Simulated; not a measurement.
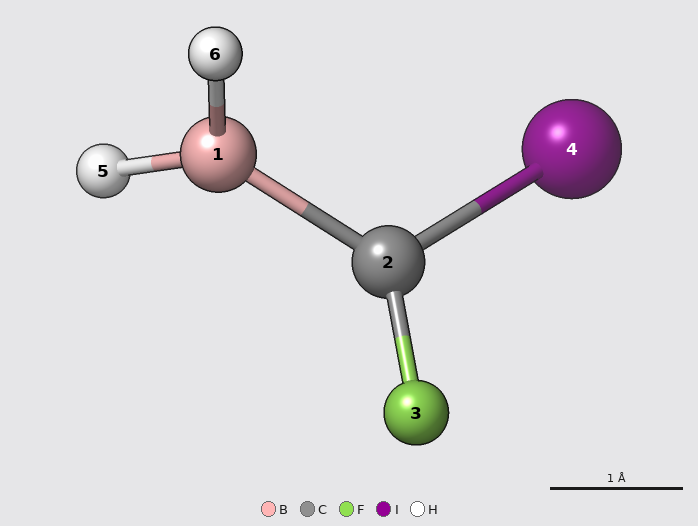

The view is orthographic, and the bar gives the scale. State: charge +1, singlet. The computed structure is the end point of a PBE0-D4/def2-TZVP optimisation. No frequency run is at hand to confirm it as a minimum.

Reconstruct the coordinates (Å) as seen: x to the right, y up, z towards the viewer, origin at the mean of the atomic positions.

```xyz
6
CH2BFI
B   -0.77   0.35   0.20
C    0.53  -0.47  -0.02
F    0.74  -1.62   0.47
I    1.93   0.39  -1.16
H   -1.64   0.22  -0.60
H   -0.79   1.12   1.11
```

The PBE0-D4/def2-TZVP relaxation behind this (6 atoms in its input) took 25 s of wall time on 2 threads of Intel Xeon Platinum 8488C. The host was shared with other jobs. The program was a development build.
